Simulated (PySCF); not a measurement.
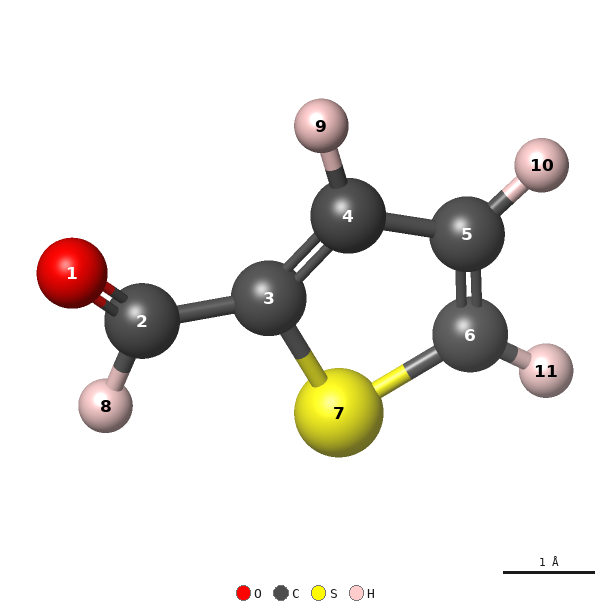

Atoms carry their numbers in the input. Geometry: a frame of a GFN2-xTB molecular-dynamics simulation, not a minimum.

Which atoms are bonded, and how long are the bonds?

```csv
bond,length (Å),order
O1–C2,1.229,double
C2–C3,1.442,single
C2–H8,1.197,single
C3–C4,1.362,aromatic
C3–S7,1.749,aromatic
C4–C5,1.422,aromatic
C4–H9,1.157,single
C5–C6,1.360,aromatic
C5–H10,1.131,single
C6–S7,1.691,aromatic
C6–H11,1.067,single
```

Run time: the PBE0/pcSseg-1 NMR shielding run behind this (11 atoms in its input) needed 52 s on one thread (processor not recorded).
